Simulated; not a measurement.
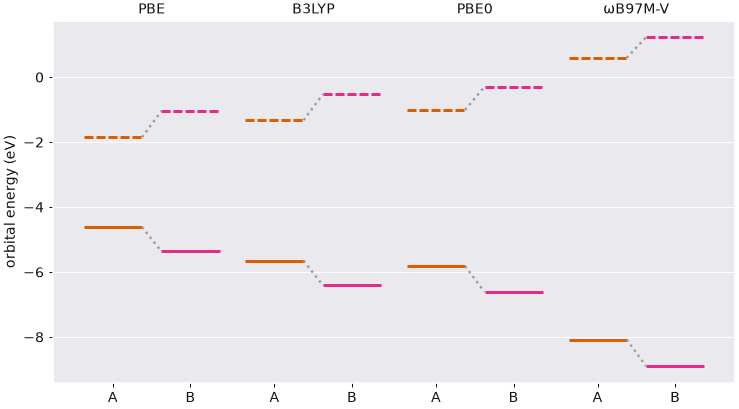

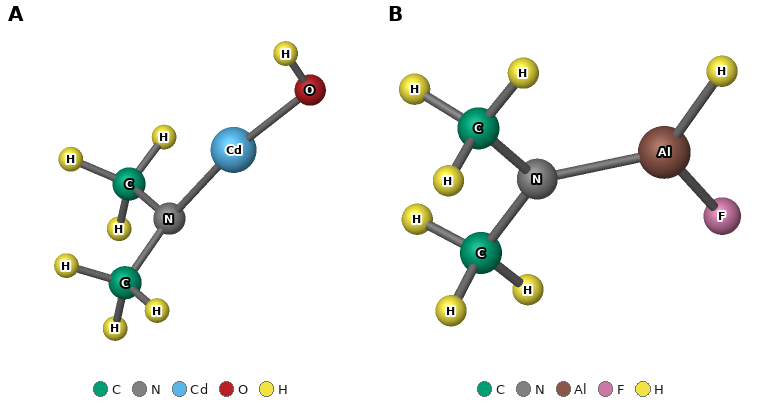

One change: A, C₂H₇CdNO (SMILES C[N](C)[Cd][OH]), becomes B, C₂H₇AlFN (SMILES C[N](C)[AlH][F]). CdHO (bound through Cd) on N is replaced by AlHF (bound through Al). HOMO (solid) and LUMO (dashed) computed in def2-TZVPP at PBE0-D4/def2-TZVP geometries, both minima by their frequencies, gas phase. Empty levels above zero depend strongly on the basis.

Q: What does the change do to HOMO and LUMO?

A: PBE: the HOMO falls by 0.75 eV, the LUMO rises by 0.80 eV, and the separation goes from 2.77 to 4.32 eV. B3LYP: the HOMO falls by 0.76 eV, the LUMO rises by 0.80 eV, and the separation goes from 4.33 to 5.89 eV. PBE0: the HOMO falls by 0.79 eV, the LUMO rises by 0.71 eV, and the separation goes from 4.81 to 6.32 eV. ωB97M-V: the HOMO falls by 0.82 eV, the LUMO rises by 0.64 eV, and the separation goes from 8.67 to 10.14 eV.

Q: Do the functionals agree on the effect?

A: They agree on the direction for both levels; the HOMO shift lies between −0.82 and −0.75 eV and the LUMO shift between 0.64 and 0.80 eV, while the separations themselves differ by up to 5.9 eV between functionals.

Caveats: core potentials past krypton; one conformer of each flexible molecule.
